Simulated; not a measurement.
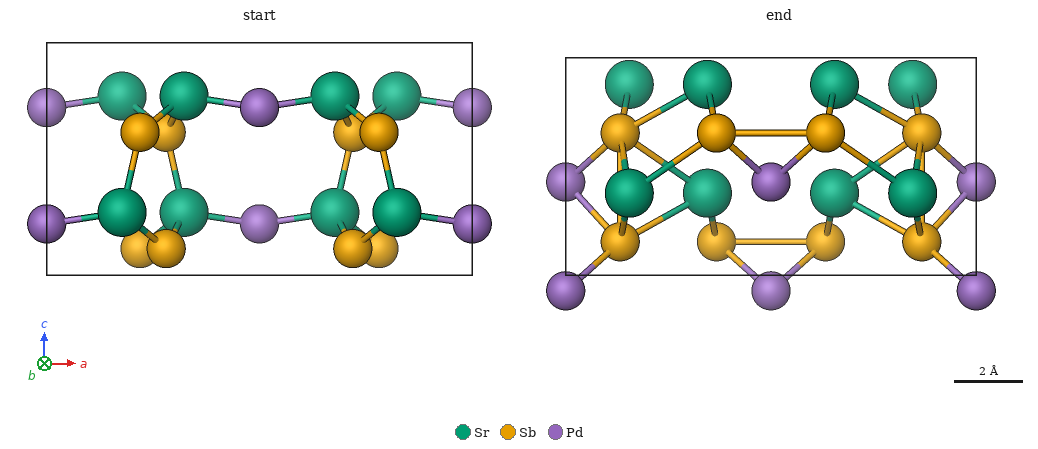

The structure of crystalline Sr$_{2}$Sb$_{2}$Pd (built on the Si2N2O-36 type type) before (left) and after (right) a relaxation, at one scale.

Style: ball-and-stick. Shown: the conventional cell (2 times the calculation's cell), along the b axis. Lengths and directions refer to the drawn axes.

Level of theory: DFT, PBEsol, plane waves, PAW.

Input
```yaml
crystal:
  lattice:
    - [6.31095595, -3.90745963, 0.0]
    - [6.31095595, 3.90745963, 0.0]
    - [0.0, 0.0, 6.89842227]
  atoms:
    - { symbol: Sr, position: [0.32758665, 0.02668309, 0.72930006] }
    - { symbol: Sr, position: [0.67241335, 0.97331691, 0.22930006] }
    - { symbol: Sr, position: [0.02668309, 0.32758665, 0.22930006] }
    - { symbol: Sr, position: [0.97331691, 0.67241335, 0.72930006] }
    - { symbol: Sb, position: [0.34288338, 0.09563758, 0.38498384] }
    - { symbol: Sb, position: [0.65711662, 0.90436242, 0.88498384] }
    - { symbol: Sb, position: [0.09563758, 0.34288338, 0.88498384] }
    - { symbol: Sb, position: [0.90436242, 0.65711662, 0.38498384] }
    - { symbol: Pd, position: [0.2087207, 0.7912793, 0.77871119] }
    - { symbol: Pd, position: [0.7912793, 0.2087207, 0.27871119] }
kpoints:
  mp_grid: { grid: [4, 4, 4] }
hamiltonian:
  xc: pbesol
scf:
  occupations: { method: fermi_dirac, width: 0.03 }
relax:
  f_tol: 0.01
  cell: {}
  max_steps: 120
```

Launched with:
```bash
dft run input.yaml --threads 4 --pin off --max-ram 4608MiB --backend cpu --events-out ev --progress --plain --runs-dir out
```

Describe what moved and what it gained.

Answer. The run was cut off at its time limit before the relaxation converged, so the last structure is only a point on the way. The largest moves relative to the cell, 2.12 Å, are those of Sb5, Sb6, Sb7, Sb8, Pd9 and Pd10. Sb7 goes roughly along [1 1 0]. By element the largest moves are Sb 2.12 Å, Pd 2.11 Å, Sr 0.74 Å. The volume changes by −4.3 %, with a 12.622 → 12.177 Å (−3.5 %), b 7.815 → 8.283 Å (+6.0 %), c 6.898 → 6.453 Å (−6.5 %). Near-neighbour distances that change, for instance: Sb5–Sb8 7.087 → 3.233 Å, Sb5–Pd9 6.369 → 2.771 Å, Sr1–Pd9 2.307 → 3.724 Å, Sr1–Sb8 4.585 → 3.311 Å. New near contacts form, among them: Sb5–Pd10 (3.85 → 2.66 Å), Sb5–Pd9 (6.37 → 2.77 Å), Sb5–Sb8 (7.09 → 3.23 Å), Sb6–Pd10 (6.37 → 2.77 Å). Near contacts open, among them: Sr1–Pd9 (2.31 → 3.72 Å), Sr2–Pd10 (2.31 → 3.72 Å), Sr3–Pd10 (2.31 → 3.72 Å), Sr4–Pd9 (2.31 → 3.72 Å). Among the angles between lasting bonds that change: Sb6–Sr2–Sb8 107.7° → 58.2°, Sr2–Sb6–Sr4 116.9° → 77.1°, Sr1–Sb6–Sr2 118.8° → 79.1°. The space group stays Cmc2_1 (No. 36). The energy falls by 3257 meV per atom in 22 geometry steps. The largest force component goes from 2.8 to 0.2 eV/Å. The pressure goes from 30.61 to −0.68 GPa. Cost: 5.7 min on 4 threads of Arm Neoverse V1, with other jobs on the host, peak memory 1 GiB.
